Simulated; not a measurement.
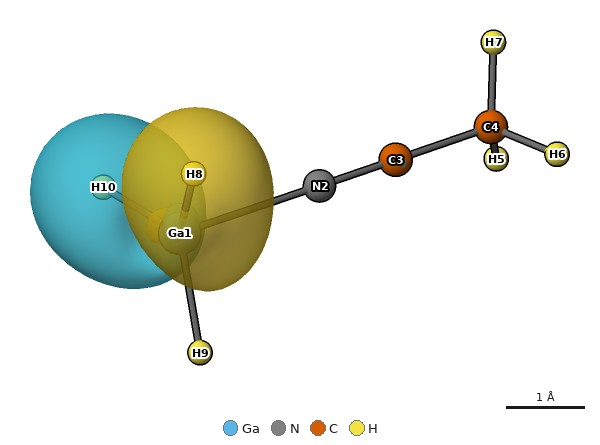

Figure. C$_{2}$H$_{6}$GaN (Ga(NCMe)H3). The HOMO at ±0.15 Å⁻³ᐟ² (yellow and cyan are the two phases), seen at a tilt.

Geometry: r2SCAN-D4/def2-SVP.

All numbers below come from RKS PBE0-D4/def2-TZVP.

```yaml
atoms:
  - { symbol: Ga, position_ang: [-0.0007, 0.0022, -2.4790] }
  - { symbol: N, position_ang: [-0.0057, 0.0032, -0.3564] }
  - { symbol: C, position_ang: [-0.0025, 0.0014, 0.8010] }
  - { symbol: C, position_ang: [0.0014, -0.0023, 2.2477] }
  - { symbol: H, position_ang: [-1.0315, -0.0369, 2.6252] }
  - { symbol: H, position_ang: [0.4903, 0.9087, 2.6237] }
  - { symbol: H, position_ang: [0.5484, -0.8820, 2.6185] }
  - { symbol: H, position_ang: [1.5581, 0.0035, -2.6879] }
  - { symbol: H, position_ang: [-0.7803, 1.3504, -2.6979] }
  - { symbol: H, position_ang: [-0.7776, -1.3482, -2.6949] }
```

> Describe this orbital and give its energy.

Its weight (Hirshfeld) is mainly on Ga1 (about 40 %), H8 (about 30 %) and H10 (about 30 %). It is one of a degenerate set, so its orientation is arbitrary. Its energy is −7.28 eV.

Run time: the PBE0-D4/def2-TZVP single point behind this (10 atoms in its input) took 1.4 s (wall time) on 4 threads of AMD EPYC 7B13. The command was `dft run in.yaml --threads 4 --pin off --events-out ev --progress --plain --max-ram 3916MiB`. The host was shared, and the program was a development build.
